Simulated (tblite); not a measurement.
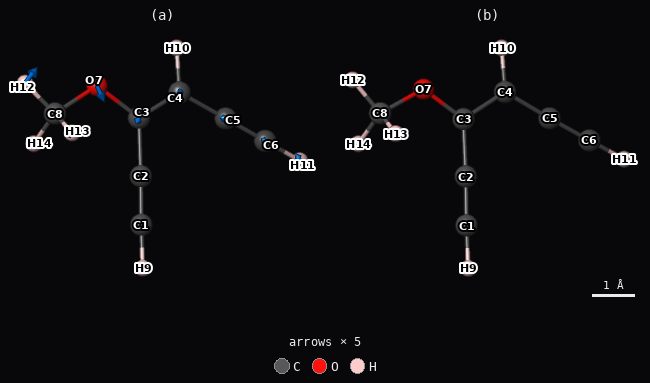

The structure of C₇H₆O (charge +1, multiplicity 2) before (left) and after (right) a relaxation, at one scale. The blue arrows give the displacements, magnified 5 times.

The picture is a ball-and-stick view, seen at a tilt.

Computed with GFN2-xTB geometry optimisation, gas phase (tblite). 

Summarise the run.

The atom that moves furthest after the best rigid fit is H12 (0.11 Å). By element the largest moves are H 0.11 Å, O 0.09 Å, C 0.04 Å. Some distances before and after: C3–O7 1.381 → 1.302 Å, C3–C4 1.344 → 1.406 Å, C4–C5 1.418 → 1.372 Å, C2–C3 1.442 → 1.410 Å. Among the angles between lasting bonds that change: C3–O7–C8 116.9° → 120.9°, H13–C8–H14 111.3° → 108.3°, C5–C4–H10 115.9° → 118.5°. The energy falls by 0.272 eV in 36 geometry steps. The run took 0.19 s on 1 thread of Arm Neoverse V1, on a shared host.
